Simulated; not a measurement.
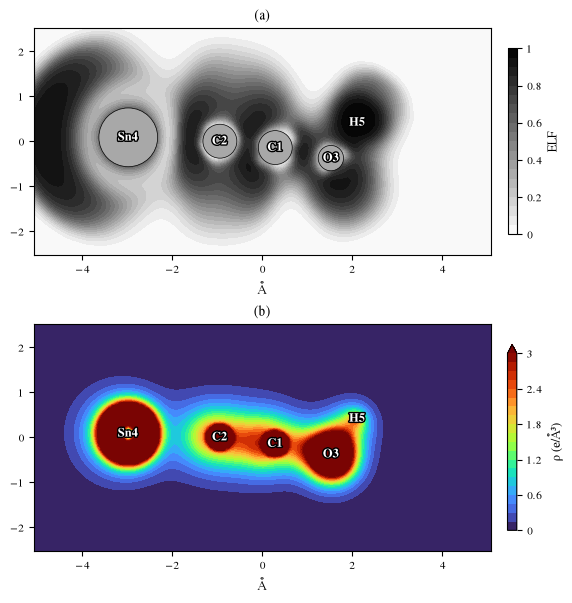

Figure 1: C2HOSn (SMILES O[C+]=[C]=[Sn]) (charge +1). (a) ELF; (b) electron density on the molecular plane. Grey discs cover the atomic cores in the ELF map.

Geometry: PBE0-D3(BJ)/def2-SVP; core potentials replace the inner electrons of Sn.

The calculation used an electronic-structure code, isolated molecule in a Gaussian basis; Kohn-Sham density functional theory, functional PBE0.

Input

```
crystal:
  periodic: [false, false, false]
  atoms:
    - {symbol: C, position_ang: [0.108601, 0.120324, -0.459596]}
    - {symbol: C, position_ang: [0.752843, -0.447336, 0.434074]}
    - {symbol: O, position_ang: [-0.606740, 0.719933, -1.303244]}
    - {symbol: Sn, position_ang: [1.707899, -1.338250, 1.998630]}
    - {symbol: H, position_ang: [-0.266932, 0.706539, -2.216895]}
basis:
  gaussian: {orbitals: def2-TZVPD}
total_charge: 1
hamiltonian: {xc: pbe0}
output: {forces: true, orbitals: {seedname: orbitals}}
```

Run with:

```sh
dft run input.yaml --threads 1 --pin off --max-ram 2610MiB --events-out events.jsonl --progress --plain --runs-dir runs
```

> What do the fields say about this system?

The section cuts through C, O, Sn and H sites.
C–C (1.24 Å): ρ is about 2.6 e/Å³ halfway; the ELF peaks at about 0.85 between the atoms: a multiple bond.
C–O (1.26 Å): ρ at the midpoint is about 2.9 e/Å³; the ELF peaks at about 0.90 between the atoms, as expected for a short, strongly polar bond.
C–Sn (2.04 Å): ρ is about 0.81 e/Å³ halfway; the ELF peaks at about 0.90 in the valence shell of C, 0.7 Å from its nucleus, and drops to about 0.20 between the two atoms.
O–H (0.97 Å): ρ at the midpoint is about 3.8 e/Å³; the ELF climbs to about 1 towards the hydrogen, as it does in any bond to H: a covalent bond by its length.
The ELF also peaks beside O3, away from the bonds: lone-pair regions.

The run behind this (5 atoms in its input) took 13 s of wall time on one thread of Intel Xeon at 2.5 GHz (Skylake/Cascade Lake). The host was shared, and the program was a development build.
